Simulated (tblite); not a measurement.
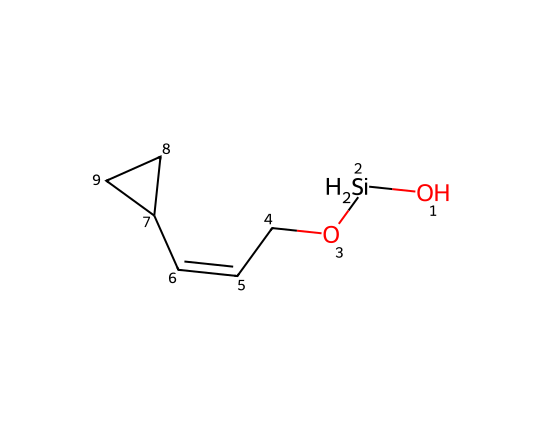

A structural formula, with wedges where it has stereocentres; small numbers name the atoms. The configuration is that of a computed structure (GFN2-xTB).

Q: Give the R/S and E/Z labels.

A: C5=C6: Z.

Q: Give a SMILES with the stereochemistry.

A: O[SiH2]OC/C=C\C1CC1
